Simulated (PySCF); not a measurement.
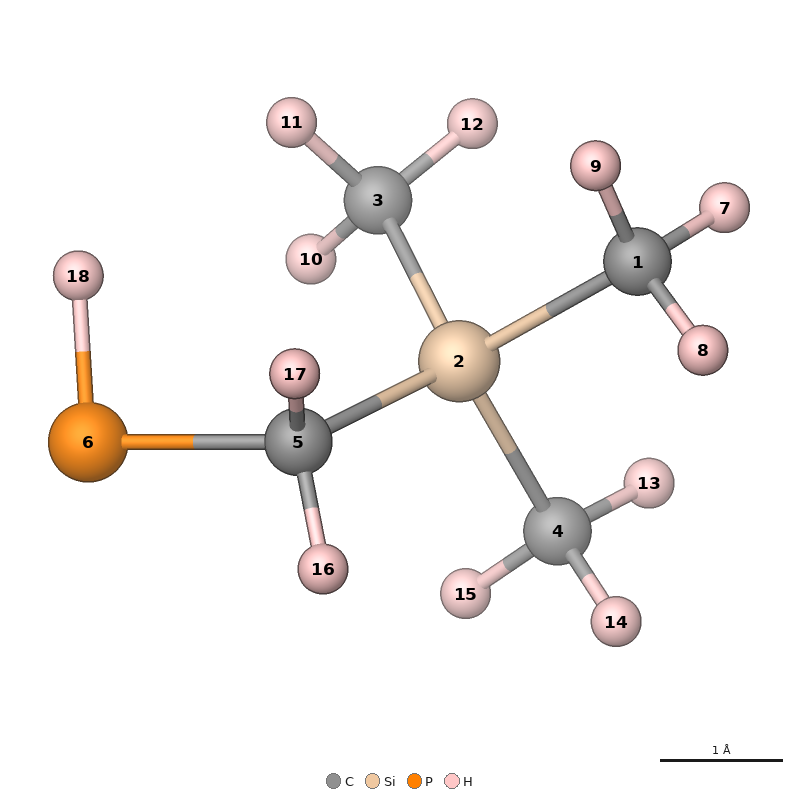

Orthographic view. Distant atoms are faded towards the background colour. The species has charge −1 and is a spin singlet. Geometry: an image of a reaction path computed with GFN2-xTB, not a minimum.

Write a MOL file (V2000) with the atoms in numerical order, bonds sorted by atom number with the orders drawn, and coordinates in the frame of the picture: x right, y up, z towards the viewer, origin at the mean position.

```
C4H12PSi
                    3D

 18 17  0  0  0  0  0  0  0  0999 V2000
    1.6100    0.7600    0.9800 C   0  0  0  0  0  0  0  0  0  0  0  0
    0.1500   -0.0500    0.0200 Si  0  0  0  0  0  4  0  0  0  0  0  0
   -0.5200    1.2700   -1.1900 C   0  0  0  0  0  0  0  0  0  0  0  0
    0.9500   -1.4500   -1.0200 C   0  0  0  0  0  0  0  0  0  0  0  0
   -1.1700   -0.7100    1.2100 C   0  0  0  0  0  0  0  0  0  0  0  0
   -2.9000   -0.7200    0.4500 P   0  0  0  0  0  0  0  0  0  0  0  0
    2.3200    1.2100    0.2900 H   0  0  0  0  0  0  0  0  0  0  0  0
    2.1500    0.0400    1.5800 H   0  0  0  0  0  0  0  0  0  0  0  0
    1.2700    1.5500    1.6400 H   0  0  0  0  0  0  0  0  0  0  0  0
   -1.0700    0.7800   -1.9900 H   0  0  0  0  0  0  0  0  0  0  0  0
   -1.2300    1.9000   -0.6700 H   0  0  0  0  0  0  0  0  0  0  0  0
    0.2500    1.8900   -1.6200 H   0  0  0  0  0  0  0  0  0  0  0  0
    1.7000   -1.0500   -1.7000 H   0  0  0  0  0  0  0  0  0  0  0  0
    1.4300   -2.1900   -0.3900 H   0  0  0  0  0  0  0  0  0  0  0  0
    0.2000   -1.9600   -1.6100 H   0  0  0  0  0  0  0  0  0  0  0  0
   -0.9700   -1.7600    1.4600 H   0  0  0  0  0  0  0  0  0  0  0  0
   -1.2000   -0.1600    2.1500 H   0  0  0  0  0  0  0  0  0  0  0  0
   -2.9800    0.6500    0.4200 H   0  0  0  0  0  0  0  0  0  0  0  0
  1  2  1  0
  1  7  1  0
  1  8  1  0
  1  9  1  0
  2  3  1  0
  2  4  1  0
  2  5  1  0
  3 10  1  0
  3 11  1  0
  3 12  1  0
  4 13  1  0
  4 14  1  0
  4 15  1  0
  5  6  1  0
  5 16  1  0
  5 17  1  0
  6 18  1  0
M  CHG  1   6  -1
M  END
```

Time and hardware: the PBE0/pcSseg-1 NMR shielding run behind this (18 atoms in its input) took 21 s of wall time on one thread of Arm Neoverse V2, with a peak memory of 0.89 GiB. The host was shared with other jobs, which can slow a run.
